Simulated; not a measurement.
## Electronic structure of C$_{3}$H$_{8}$FNSi (SMILES CC=C(F)[SiH2]N) in real space

```
atom    x (Å)    y (Å)    z (Å)
   C  -2.1317   1.0266  -1.0616
   C  -0.7058   0.6665  -0.8294
   C  -0.2580  -0.3214  -0.0603
   F  -1.1629  -1.0978   0.6101
  Si   1.5421  -0.7929   0.2265
   N   2.0946  -0.7307   1.8552
   H  -2.8062   0.3671  -0.5171
   H  -2.3279   2.0564  -0.7476
   H  -2.3774   0.9689  -2.1262
   H   0.0528   1.2589  -1.3341
   H   1.7440  -2.1952  -0.2202
   H   2.3132   0.1652  -0.6094
   H   1.9573  -1.5287   2.4579
   H   2.0529   0.1280   2.3849
```

Method: RKS PBE0/def2-mTZVP.

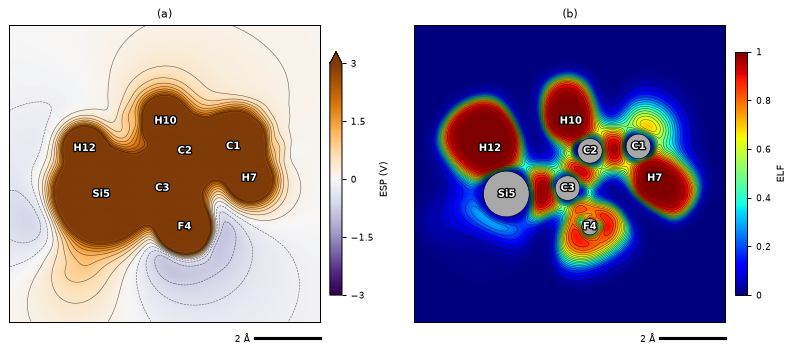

Figure 1. (a) molecular electrostatic potential; (b) ELF on the plane of atoms C1, C2 and H10. Grey discs cover the atomic cores in the ELF map.

> Interpret the plot.

Atoms in the plane: C, F, Si and H.
C–C (1.33 Å): the ELF peaks at about 0.95 between the atoms (a multiple bond).
C–F (1.37 Å): the ELF peaks at about 0.80 between the atoms (a shared but strongly polarised pair).
C–Si (1.88 Å): the ELF peaks at about 1 between the atoms: localised, covalent bonding.
C–C (1.49 Å): the ELF peaks at about 0.95 between the atoms; a shared electron pair.
C–H (1.09 Å): the ELF climbs to about 1 towards the hydrogen, as it does in any bond to H: an ordinary covalent bond to hydrogen.
The ELF also peaks beside F4, away from the bonds: lone-pair regions.
In this plane, outside the dense part of the molecule, the potential is most negative (−0.9 V) near F4.

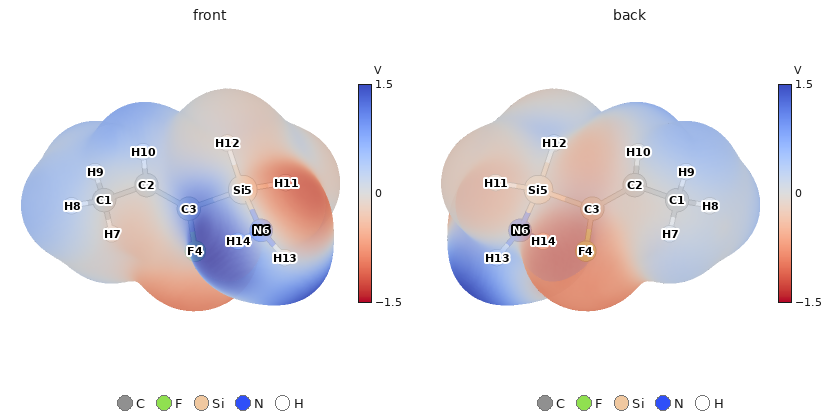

Figure 2. The electrostatic potential painted on the density surface at 0.001 e/bohr³, seen from the front and from behind; the colour scale runs from red (negative) to blue (positive).

> Which sites attract a positive test charge, and which a negative one?

A positive charge is drawn to the negative regions and a negative charge to the positive ones. The most negative region (about −1.1 V) lies over N6, the most positive (about +1.4 V) over H13 and H14. N6 is a likely acceptor of a hydrogen bond.

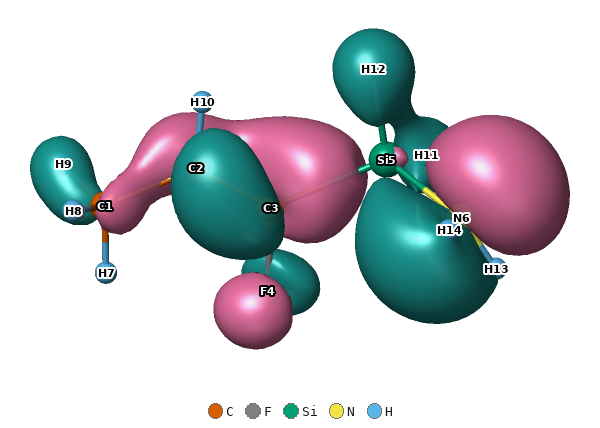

Figure 3. The HOMO−1 at ±0.08 Å⁻³ᐟ² (teal and pink are the two phases), seen across its widest extent.

> Describe this orbital and give its energy.

By Hirshfeld shares it lies mainly on N6 (about 45 %), C3 (about 15 %), Si5 (about 10 %) and C2 (about 10 %). Its energy is −7.53 eV.

Run time: the PBE0/def2-mTZVP relaxation behind this (14 atoms in its input) took 21 s of wall time on 2 threads of AMD EPYC 9R45 (Zen 5), with a peak memory of 0.4 GiB. Command: `dft run input.yaml --threads 2 --pin off --max-ram 3072MiB --backend cpu --events-out ev --progress --plain --runs-dir out`. The host was shared, so the time is rough. The program was a development build.
